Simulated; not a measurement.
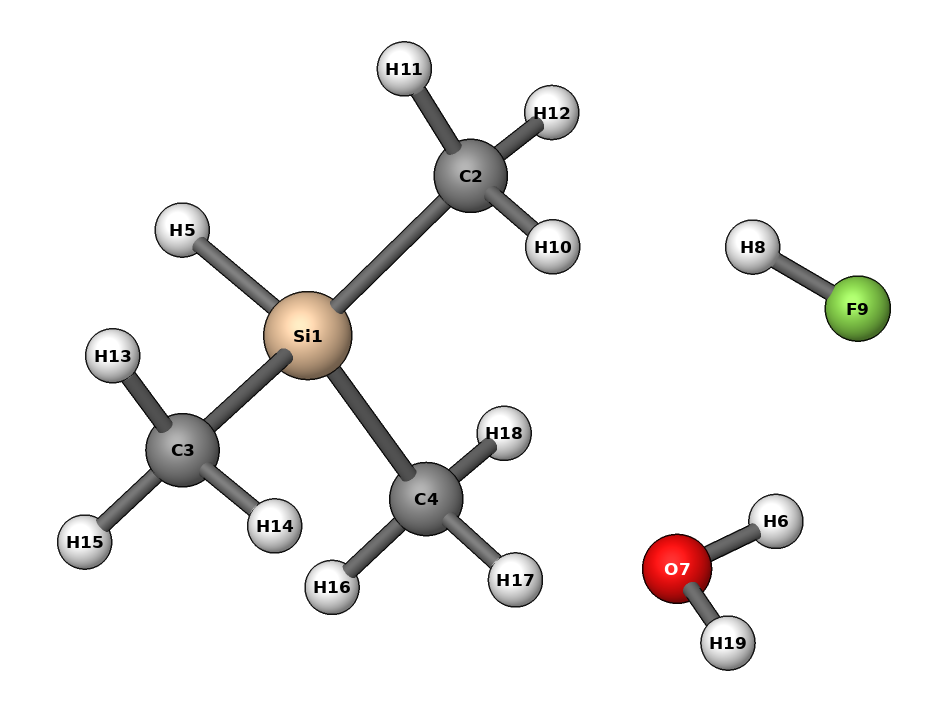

The questions are on Mulliken charges. The geometry was computed by an optimisation with PBE0-D4/def2-TZVP. Method: RKS PBE0-D4/def2-TZVP.

Q: Which atom carries the highest charge (most positive or least negative)?

A: H8 (0.40 e).

Q: And the lowest?

A: O7 (−0.66 e).

Give the Mulliken charges atom by atom.

```tsv
atom	value (e)
Si1	0.34
C2	−0.56
C3	−0.49
C4	−0.50
H5	−0.05
H6	0.34
O7	−0.66
H8	0.40
F9	−0.40
H10	0.14
H11	0.15
H12	0.12
H13	0.13
H14	0.16
H15	0.13
H16	0.13
H17	0.16
H18	0.13
H19	0.32
```

Mulliken values depend strongly on the basis set and can even reverse the polarity of a bond.

The PBE0-D4/def2-TZVP run behind this (19 atoms in its input) took 79 s on one NVIDIA H100 GPU, with 4 threads of AMD EPYC 7R13. The host and GPU were shared, so the time is rough. The program was a development build.
